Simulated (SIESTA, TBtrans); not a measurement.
# Green-function transport: 9 atomic layers of ZnSe(001), Se-terminated, between Fe(100) leads (relaxed at zero bias, lead layers held)

Aim: how much does the transmission of 9 atomic layers of ZnSe(001), Se-terminated, between Fe(100) leads (relaxed at zero bias, lead layers held) hang on the level of theory, and what does each level cost? The current runs along the third cell vector; the first and last atoms are layers of the leads.

Method: PBE, numerical atomic orbitals (DZP), PseudoDojo norm-conserving files converted to PSML; other levels are named step by step, in the first sound run; inputs show where later runs differ, in SIESTA 5.4.2 and TBtrans 5.4.2.

**1. Set-up**

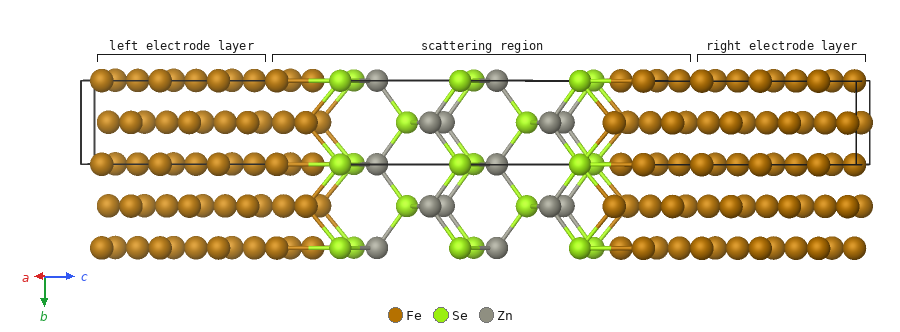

The cell as given, from the side, with the c axis across the page (iron orange, selenium green, zinc grey). 1×2×1 cells are drawn. Some periodic images of atoms are drawn too.

The cell holds 43 atoms: 34 Fe, 5 Se and 4 Zn. Its edges and angles: a = 4.002 Å, b = 4.002 Å, c = 37.584 Å, α = 90.0°, β = 90.0°, γ = 90.0°. Regions: left electrode layer, 12 atoms (12 Fe); scattering region, 19 atoms (10 Fe, 5 Se and 4 Zn); right electrode layer, 12 atoms (12 Fe). The structure's axis is c.

**2. Relaxation with the leads held**

Contact distances set the coupling to the leads, so they are relaxed before any transport step; the lead layers are held so that they stay copies of the electrode cell.

RELAX.fdf reads:

```
SystemLabel RELAX
NumberOfAtoms 43
NumberOfSpecies 3
%block ChemicalSpeciesLabel
  1 26 Fe
  2 34 Se
  3 30 Zn
%endblock ChemicalSpeciesLabel
LatticeConstant 1.0 Ang
%block LatticeVectors
  4.002224 0.000000 0.000000
  0.000000 4.002224 0.000000
  0.000000 0.000000 37.583970
%endblock LatticeVectors
AtomicCoordinatesFormat Ang
%block AtomicCoordinatesAndAtomicSpecies
  0.000000 0.000000 0.707500 1
  2.001112 2.001112 0.707500 1
  2.001112 0.000000 2.122500 1
  0.000000 2.001112 2.122500 1
  0.000000 0.000000 3.537500 1
  2.001112 2.001112 3.537500 1
  2.001112 0.000000 4.952500 1
  0.000000 2.001112 4.952500 1
  0.000000 0.000000 6.367500 1
  2.001112 2.001112 6.367500 1
  2.001112 0.000000 7.782500 1
  0.000000 2.001112 7.782500 1
  0.000000 0.000000 9.197500 1
  2.001112 2.001112 9.197500 1
  2.001112 0.000000 10.612500 1
  0.000000 2.001112 10.612500 1
  0.000000 0.000000 12.272485 2
  2.001112 0.000000 13.725485 3
  2.001112 2.001112 15.178485 2
  0.000000 2.001112 16.631485 3
  0.000000 0.000000 18.084485 2
  2.001112 0.000000 19.537485 3
  2.001112 2.001112 20.990485 2
  0.000000 2.001112 22.443485 3
  0.000000 0.000000 23.896485 2
  2.001112 0.000000 25.556470 1
  0.000000 2.001112 25.556470 1
  0.000000 0.000000 26.971470 1
  2.001112 2.001112 26.971470 1
  2.001112 0.000000 28.386470 1
  0.000000 2.001112 28.386470 1
  0.000000 0.000000 29.801470 1
  2.001112 2.001112 29.801470 1
  2.001112 0.000000 31.216470 1
  0.000000 2.001112 31.216470 1
  0.000000 0.000000 32.631470 1
  2.001112 2.001112 32.631470 1
  2.001112 0.000000 34.046470 1
  0.000000 2.001112 34.046470 1
  0.000000 0.000000 35.461470 1
  2.001112 2.001112 35.461470 1
  2.001112 0.000000 36.876470 1
  0.000000 2.001112 36.876470 1
%endblock AtomicCoordinatesAndAtomicSpecies
%block DM.InitSpin
  1 2.50
  2 2.50
  3 2.50
  4 2.50
  5 2.50
  6 2.50
  7 2.50
  8 2.50
  9 2.50
  10 2.50
  11 2.50
  12 2.50
  13 2.50
  14 2.50
  15 2.50
  16 2.50
  26 2.50
  27 2.50
  28 2.50
  29 2.50
  30 2.50
  31 2.50
  32 2.50
  33 2.50
  34 2.50
  35 2.50
  36 2.50
  37 2.50
  38 2.50
  39 2.50
  40 2.50
  41 2.50
  42 2.50
  43 2.50
%endblock DM.InitSpin
XC.Functional GGA
XC.Authors PBE
PAO.BasisSize DZP
PAO.EnergyShift 0.01 Ry
PAO.SplitNorm 0.15
Mesh.Cutoff 200 Ry
ElectronicTemperature 1200 K
Spin polarized
MaxSCFIterations 100
SCF.MustConverge false
SCF.DM.Tolerance 0.001
SCF.H.Tolerance 0.01 eV
SCF.Mixer.Method Pulay
SCF.Mixer.Weight 0.1
SCF.Mixer.History 8
WriteMullikenPop 1
%block kgrid.MonkhorstPack
  3 0 0 0.0
  0 3 0 0.0
  0 0 1 0.0
%endblock kgrid.MonkhorstPack
MD.TypeOfRun Broyden
MD.Steps 14
MD.MaxForceTol 0.1 eV/Ang
MD.MaxDispl 0.15 Ang
Geometry.Must.Converge false
WriteForces true
WriteMDXmol true
%block Geometry.Constraints
  atom [1 -- 12]
  atom [32 -- 43]
%endblock Geometry.Constraints
```

Command:

```
$ OMP_NUM_THREADS=1 mpirun -n 4 siesta RELAX.fdf > relax.out
```

The program printed:

```text
[set-up: chosen lines alone; mixer, timer, moment and ruler lines and repeats of a warning are left out throughout]
                           *  WELCOME TO SIESTA  *
reinit: Reading from file RELAX.fdf
reinit: System Label: RELAX
Semicore shell(s) with  8 electrons included in the valence for Fe
Semicore shell(s) with 10 electrons included in the valence for Se
Semicore shell(s) with  8 electrons included in the valence for Zn
%block PAO.Basis                 # Define Basis set
# WARNING: This information might be incomplete!
Fe                    5                    # Species label, number of l-shells
 n=3   0   1                         # n, l, Nzeta
   2.379
   1.000
 n=4   0   2                         # n, l, Nzeta
   6.575      4.796
   1.000      1.000
 n=3   1   1                         # n, l, Nzeta
   2.635
   1.000
 n=4   1   1                         # n, l, Nzeta
   6.575
   1.000
 n=3   2   2                         # n, l, Nzeta
   4.098      2.575
   1.000      1.000
Se                    4                    # Species label, number of l-shells
 n=4   0   2                         # n, l, Nzeta
   4.566      3.195
   1.000      1.000
 n=4   1   2                         # n, l, Nzeta
   5.831      4.139
   1.000      1.000
 n=3   2   1                         # n, l, Nzeta
   2.360
   1.000
 n=4   2   1                         # n, l, Nzeta
   5.831
   1.000
Zn                    5                    # Species label, number of l-shells
 n=3   0   1                         # n, l, Nzeta
   2.063
   1.000
 n=4   0   2                         # n, l, Nzeta
   5.524      3.917
   1.000      1.000
 n=3   1   1                         # n, l, Nzeta
   2.281
   1.000
 n=4   1   1                         # n, l, Nzeta
   5.524
   1.000
 n=3   2   2                         # n, l, Nzeta
   3.525      2.132
   1.000      1.000
%endblock PAO.Basis
siesta: System type = bulk
initatomlists: Number of atoms, orbitals, and projectors:     43   812   774
redata: Spin configuration                          = collinear
redata: Mesh Cutoff                                 =   200.0000 Ry
redata: Max. number of SCF Iter                     =      100
Total number of electrons:   704.000000
siesta: k-grid: Number of k-points = 5
  [ 1 -- 12 ]
  [ 32 -- 43 ]
                        Begin Broyden opt. move =      0
Attempting to read DM from file... Failed...
InitMesh: MESH = 36 x 36 x 320 = 414720
InitMesh: Mesh cutoff (required, used) =   200.000   200.353 Ry
[...]
iscf     Eharris(eV)        E_KS(eV)     FreeEng(eV)     dDmax    Ef(eV) dHmax(eV)
   scf:    1  -108857.362875  -139766.920297  -139769.183037  0.697874 -1.253007935.247125
   scf:    2  3186841.420525   884754.492687   884753.975671220.728492 10.068005**********
   scf:    3   -59063.237435   -91541.471320   -91542.363503215.001753  2.895389**********
   scf:    4    61488.307953   -86284.730591   -86286.493314  9.906237  0.305755**********
   scf:    5  -172718.154959  -143449.945229  -143452.041294  0.750088 -0.810811671.893721
   scf:    6  -141616.459556  -152441.614863  -152443.435609  1.711838 -1.932178360.797032
   scf:    7  -147548.258503  -152051.644055  -152053.601960  0.497383 -2.075738344.389294
   scf:    8  -147153.348657  -150521.558311  -150523.165678  0.450062 -3.048646441.488398
   scf:    9  -154020.349211  -152472.222719  -152473.699886  0.224700 -3.037490340.222885
   scf:   10  -155282.874235  -155127.503848  -155128.678699  0.351893 -2.961489 20.069353
   scf:   11  -155132.206749  -155143.538252  -155144.711382  0.125906 -3.379645 26.202739
   scf:   12  -155158.033655  -155155.433872  -155156.631842  0.097264 -3.409321 12.591073
[... 141 or more further cycles, with the geometry moves between them ...]
   scf:    8  -155162.750830  -155162.751311  -155163.859220  0.002351 -3.575741  0.197109
   scf:    9  -155162.748902  -155162.751148  -155163.858659  0.001241 -3.576774  0.248597
   scf:   10  -155162.751716  -155162.751934  -155163.859835  0.000928 -3.576592  0.155213
   scf:   11  -155162.752536  -155162.752485  -155163.860166  0.000530 -3.576910  0.035361
   scf:   12  -155162.751184  -155162.752065  -155163.860040  0.000780 -3.576729  0.084670
   scf:   13  -155162.752679  -155162.752595  -155163.860190  0.000796 -3.576818  0.054512
   scf:   14  -155162.752236  -155162.752476  -155163.860226  0.000310 -3.576750  0.043131
   scf:   15  -155162.752644  -155162.752591  -155163.860238  0.000196 -3.576769  0.037779
   scf:   16  -155162.752285  -155162.752479  -155163.860247  0.000186 -3.576712  0.033798
   scf:   17  -155162.752633  -155162.752580  -155163.860270  0.000133 -3.576730  0.021583
   scf:   18  -155162.752579  -155162.752586  -155163.860280  0.000276 -3.576603  0.027260
   scf:   19  -155162.752579  -155162.752587  -155163.860288  0.000055 -3.576627  0.006841
SCF Convergence by DM+H criterion
max |DM_out - DM_in|         :     0.0000552628
max |H_out - H_in|      (eV) :     0.0068408497
SCF cycle converged after 19 iterations
[...]
siesta: E_KS(eV) =          -155162.7526
[...]
Max    0.072628    constrained
[...]
[... cut ...]
[...]
outcoor: Relaxed atomic coordinates (Ang):
[...]
siesta: Final energy (eV):
siesta:  Band Struct. =  -25784.408875
siesta:       Kinetic =   74144.530475
siesta:       Hartree =  190287.102503
siesta:         Edftu =       0.000000
siesta:       Eso     =       0.000000
siesta:    Ext. field =       0.000000
siesta:         Exch. =  -21022.863665
siesta:         Corr. =   -1189.403660
siesta:     Bulk bias =       0.000000
siesta:   Exch.-corr. =  -22212.267325
siesta:  Ion-electron = -458890.952472
siesta:       Ion-ion =   61508.834233
siesta:       Ekinion =       0.000000
siesta: D3 dispersion =       0.000000
siesta:         Total = -155162.752587
siesta:         Fermi =      -3.576627
[...]
WARNING: BASIS_ENTHALPY and BASIS_HARRIS_ENTHALPY files are deprecated. They will be removed in future releases.
[...]
Job completed
Job completed
```

Elapsed: 68 min, on 4 MPI ranks of Intel Xeon Platinum 8259CL at 2.50GHz (Skylake/Cascade Lake), shared host; peak memory 1.2 GiB.

Step by step:

```tsv
step	energy less that of the first step (eV)
1	0.0000
2	-0.0242
3	-0.0868
4	-0.0859
5	-0.1009
6	-0.1038
7	-0.1055
8	-0.1112
```

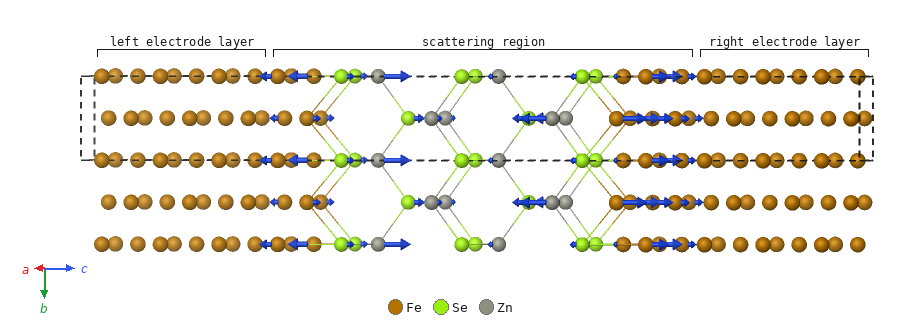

Displacements in the relaxation, exaggerated; the longest in the cell stands for 0.08 Å. 1×2×1 cells are drawn. Some periodic images of atoms are drawn too.

The atoms that moved most (Å):

```tsv
atom	dx	dy	dz	length
Zn18	0.000	0.000	0.078	0.078
Zn24	0.000	0.000	-0.078	0.078
Fe27	0.000	0.000	0.072	0.072
Fe15	0.000	0.000	-0.059	0.059
Fe28	0.000	0.000	0.051	0.051
Fe29	0.000	0.000	0.043	0.043
Fe13	0.000	0.000	-0.036	0.036
Se23	0.000	0.000	-0.031	0.031
```

Numbers from this step:

```
free energy                            : -155163.8603 eV
Fermi energy                           : -3.577 eV
orbitals                               : 812
largest force component on a free atom : 0.07263 eV/Å
geometry steps                         : 9
```

Mulliken moment by element, in μB:

```tsv
element	atoms	mean	spread (r.m.s.)	least	largest
Fe	34	2.31	0.20	2.20	2.87
Se	5	0.03	0.02	0.00	0.05
Zn	4	0.02	0.02	0.01	0.04
```

The atoms farthest from the mean of their element:

```tsv
atom	x, y, z (Å)	Mulliken moment (μB)
Fe26	2.00, 0.00, 25.54	2.87
Fe16	0.00, 2.00, 10.64	2.86
Fe27	0.00, 2.00, 25.63	2.83
Fe15	2.00, 0.00, 10.55	2.82
Fe8	0.00, 2.00, 4.95	2.20
Fe33	2.00, 2.00, 29.80	2.20
Fe34	2.00, 0.00, 31.22	2.21
Fe30	2.00, 0.00, 28.41	2.21
```

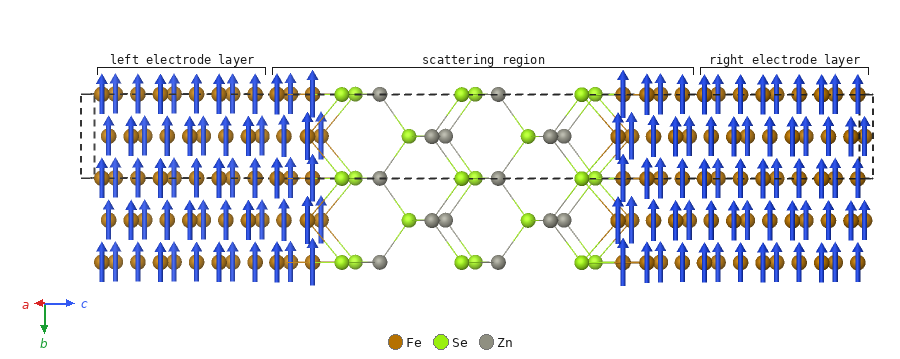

Mulliken moment as arrows, the longest 2.87 μB. Up and down stand for the sign. Arrows give size and sign along the axis of quantisation, drawn up and down the page. 1×2×1 cells are drawn. Some periodic images of atoms are drawn too.

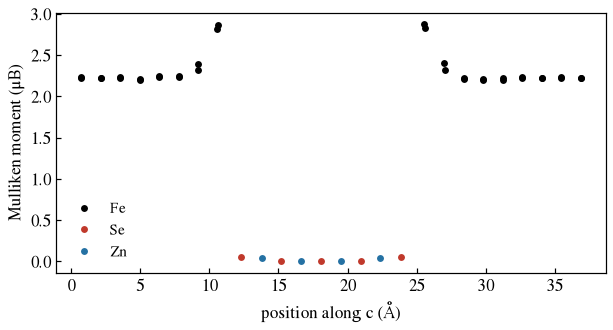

Mulliken moment along the cell.

The path lists 8 of the run's 9 geometries; the energy of the last one is missing from the table. From the first geometry to the last the energy changes by -0.115 eV.

**3. One principal layer of the lead**

This step: PBE, numerical atomic orbitals (DZP), PseudoDojo norm-conserving files converted to PSML; periodic bulk run (SIESTA 5.4.2).

System of this step: principal layer of the lead. The cell holds 12 atoms: 12 Fe. Its edges and angles: a = 4.002 Å, b = 4.002 Å, c = 8.490 Å, α = 90.0°, β = 90.0°, γ = 90.0°. The structure's axis is c.

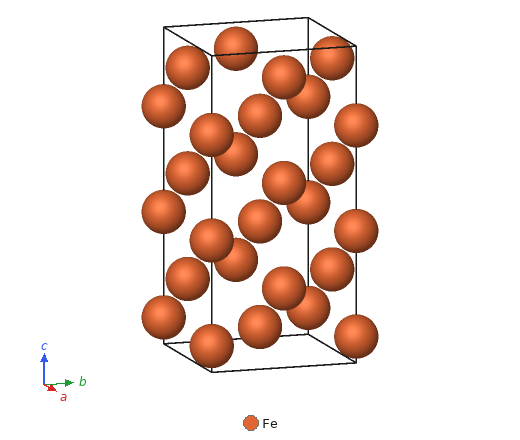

The cell of this step (iron orange). Some periodic images of atoms are drawn too.

First the electrode alone: a periodic run of one principal layer, saved for the self-energies. Its Fermi level is the reference for all that follows.

ELEC.fdf reads:

```
SystemLabel ELEC
NumberOfAtoms 12
NumberOfSpecies 3
%block ChemicalSpeciesLabel
  1 26 Fe
  2 34 Se
  3 30 Zn
%endblock ChemicalSpeciesLabel
LatticeConstant 1.0 Ang
%block LatticeVectors
  4.002224 0.000000 0.000000
  0.000000 4.002224 0.000000
  0.000000 0.000000 8.490000
%endblock LatticeVectors
AtomicCoordinatesFormat Ang
%block AtomicCoordinatesAndAtomicSpecies
  0.000000 0.000000 0.707500 1
  2.001112 2.001112 0.707500 1
  2.001112 0.000000 2.122500 1
  0.000000 2.001112 2.122500 1
  0.000000 0.000000 3.537500 1
  2.001112 2.001112 3.537500 1
  2.001112 0.000000 4.952500 1
  0.000000 2.001112 4.952500 1
  0.000000 0.000000 6.367500 1
  2.001112 2.001112 6.367500 1
  2.001112 0.000000 7.782500 1
  0.000000 2.001112 7.782500 1
%endblock AtomicCoordinatesAndAtomicSpecies
%block DM.InitSpin
  1 2.50
  2 2.50
  3 2.50
  4 2.50
  5 2.50
  6 2.50
  7 2.50
  8 2.50
  9 2.50
  10 2.50
  11 2.50
  12 2.50
%endblock DM.InitSpin
XC.Functional GGA
XC.Authors PBE
PAO.BasisSize DZP
PAO.EnergyShift 0.01 Ry
PAO.SplitNorm 0.15
Mesh.Cutoff 300 Ry
ElectronicTemperature 300 K
Spin polarized
MaxSCFIterations 200
SCF.MustConverge true
SCF.DM.Tolerance 0.0001
SCF.H.Tolerance 0.001 eV
SCF.Mixer.Method Pulay
SCF.Mixer.Weight 0.05
SCF.Mixer.History 10
WriteMullikenPop 1
%block kgrid.MonkhorstPack
  6 0 0 0.0
  0 6 0 0.0
  0 0 12 0.0
%endblock kgrid.MonkhorstPack
Diag.ParallelOverK true
TS.HS.Save true
TS.DE.Save true
```

Command:

```
$ OMP_NUM_THREADS=1 mpirun -n 4 siesta ELEC.fdf > periodic.lead.out
```

The program printed:

```text
[set-up: chosen lines alone; mixer, timer, moment and ruler lines and repeats of a warning are left out throughout]
                           *  WELCOME TO SIESTA  *
reinit: Reading from file ELEC.fdf
reinit: System Label: ELEC
Semicore shell(s) with  8 electrons included in the valence for Fe
Semicore shell(s) with 10 electrons included in the valence for Se
Semicore shell(s) with  8 electrons included in the valence for Zn
%block PAO.Basis                 # Define Basis set
# WARNING: This information might be incomplete!
Fe                    5                    # Species label, number of l-shells
 n=3   0   1                         # n, l, Nzeta
   2.379
   1.000
 n=4   0   2                         # n, l, Nzeta
   6.575      4.796
   1.000      1.000
 n=3   1   1                         # n, l, Nzeta
   2.635
   1.000
 n=4   1   1                         # n, l, Nzeta
   6.575
   1.000
 n=3   2   2                         # n, l, Nzeta
   4.098      2.575
   1.000      1.000
Se                    4                    # Species label, number of l-shells
 n=4   0   2                         # n, l, Nzeta
   4.566      3.195
   1.000      1.000
 n=4   1   2                         # n, l, Nzeta
   5.831      4.139
   1.000      1.000
 n=3   2   1                         # n, l, Nzeta
   2.360
   1.000
 n=4   2   1                         # n, l, Nzeta
   5.831
   1.000
Zn                    5                    # Species label, number of l-shells
 n=3   0   1                         # n, l, Nzeta
   2.063
   1.000
 n=4   0   2                         # n, l, Nzeta
   5.524      3.917
   1.000      1.000
 n=3   1   1                         # n, l, Nzeta
   2.281
   1.000
 n=4   1   1                         # n, l, Nzeta
   5.524
   1.000
 n=3   2   2                         # n, l, Nzeta
   3.525      2.132
   1.000      1.000
%endblock PAO.Basis
siesta: System type = bulk
initatomlists: Number of atoms, orbitals, and projectors:     12   228   216
redata: Spin configuration                          = collinear
redata: Mesh Cutoff                                 =   300.0000 Ry
redata: Max. number of SCF Iter                     =      200
Total number of electrons:   192.000000
siesta: k-grid: Number of k-points = 240
Attempting to read DM from file... Failed...
InitMesh: MESH = 48 x 48 x 90 = 207360
InitMesh: Mesh cutoff (required, used) =   300.000   310.579 Ry
[...]
iscf     Eharris(eV)        E_KS(eV)     FreeEng(eV)     dDmax    Ef(eV) dHmax(eV)
   scf:    1   -40762.544080   -40880.024377   -40880.044631  0.476483 -2.216763 11.382260
   scf:    2   -40898.019531   -40889.247232   -40889.270208  0.043754 -2.578233  9.795123
   scf:    3   -40921.510044   -40915.604596   -40915.634111  0.238028 -4.828814  0.719027
   scf:    4   -40915.301883   -40915.642905   -40915.673282  0.023553 -4.565821  0.839085
   scf:    5   -40916.151917   -40915.890375   -40915.919461  0.038022 -4.657958  0.258410
   scf:    6   -40915.930460   -40915.914715   -40915.943966  0.004598 -4.704179  0.086423
   scf:    7   -40915.912723   -40915.917021   -40915.946483  0.008987 -4.748558  0.094938
   scf:    8   -40915.920448   -40915.919674   -40915.948928  0.001899 -4.727437  0.006087
   scf:    9   -40915.919743   -40915.919716   -40915.948948  0.000380 -4.728414  0.003352
   scf:   10   -40915.919712   -40915.919714   -40915.948948  0.000016 -4.728456  0.003480
   scf:   11   -40915.919715   -40915.919715   -40915.948948  0.000006 -4.728463  0.003480
   scf:   12   -40915.919752   -40915.919735   -40915.948951  0.000126 -4.727093  0.000810
mix: Pulay -- inversion failed, > SVD [rank/size] 6 / 9
   scf:   13   -40915.919733   -40915.919734   -40915.948951  0.000009 -4.727110  0.000733
SCF Convergence by DM+H criterion
max |DM_out - DM_in|         :     0.0000090336
max |H_out - H_in|      (eV) :     0.0007334333
SCF cycle converged after 13 iterations
[...]
siesta: E_KS(eV) =           -40915.9197
[...]
Max    0.000000    constrained
[...]
siesta: Final energy (eV):
siesta:  Band Struct. =   -6998.887471
siesta:       Kinetic =   18810.430166
siesta:       Hartree =    9997.167200
siesta:         Edftu =       0.000000
siesta:       Eso     =       0.000000
siesta:    Ext. field =       0.000000
siesta:         Exch. =   -5493.551745
siesta:         Corr. =    -315.207046
siesta:     Bulk bias =       0.000000
siesta:   Exch.-corr. =   -5808.758791
siesta:  Ion-electron =  -39971.668658
siesta:       Ion-ion =  -23943.089651
siesta:       Ekinion =       0.000000
siesta: D3 dispersion =       0.000000
siesta:         Total =  -40915.919734
siesta:         Fermi =      -4.727110
[...]
WARNING: BASIS_ENTHALPY and BASIS_HARRIS_ENTHALPY files are deprecated. They will be removed in future releases.
[...]
Mulliken Atomic Populations:
Atom #   charge [q] valence [e]      Sz [e]  Species
     1    -0.000000   16.000000    2.223468  Fe
     2    -0.000000   16.000000    2.223468  Fe
     3    -0.000000   16.000000    2.223468  Fe
     4    -0.000000   16.000000    2.223468  Fe
     5    -0.000000   16.000000    2.223468  Fe
     6    -0.000000   16.000000    2.223468  Fe
     7     0.000000   16.000000    2.223468  Fe
     8     0.000000   16.000000    2.223468  Fe
     9     0.000000   16.000000    2.223468  Fe
    10     0.000000   16.000000    2.223468  Fe
    11     0.000000   16.000000    2.223468  Fe
    12     0.000000   16.000000    2.223468  Fe
-------------------------------------------
 Total    -0.000000               26.681613
[...]
Job completed
Job completed
```

Run time: 3.3 min. Hardware: 4 MPI ranks; peak memory 1 GiB.

Numbers from this step:

```
free energy                                    : -40915.9490 eV
Fermi energy                                   : -4.727 eV
orbitals                                       : 228
largest coupling past the next principal layer : 0 eV
```

Mulliken moment by atom:

```tsv
atom	Mulliken moment (μB)
Fe1	2.22
Fe2	2.22
Fe3	2.22
Fe4	2.22
Fe5	2.22
Fe6	2.22
Fe7	2.22
Fe8	2.22
Fe9	2.22
Fe10	2.22
Fe11	2.22
Fe12	2.22
```

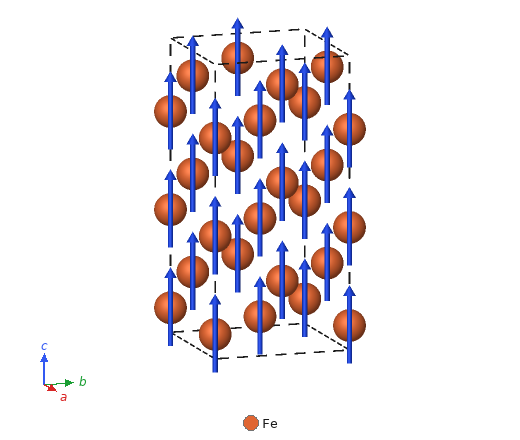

Mulliken moment as arrows, the longest 2.22 μB. Up and down stand for the sign. Arrows give size and sign along the axis of quantisation, drawn up and down the page. Some periodic images of atoms are drawn too.

SIESTA lists orbital radii in bohr. The longest on the lead's atoms, 6.58 bohr, is 3.48 Å, so two such orbitals overlap up to 6.96 Å; the nearest atoms of layers two apart are 10.11 Å apart. The projectors of the pseudopotentials let the Hamiltonian reach a little farther than the overlap.

The open system couples each principal layer to its neighbours alone. The stored Hamiltonian has no element past the next layer.

(Continued in part 2 of 4.)

[Logs are printed without paths, hosts, clocks, repeated set-up lines and the standing remarks that a program may print on its own settings, such as how far it seeks lower states.]

[Hosts, paths, dates, database ids (printed as entryN), source tags and the programs' standing remarks are cut or masked in the printed files.]

[The hand estimate by Mott's formula is printed only where it lies within 25 % of the full integral.]
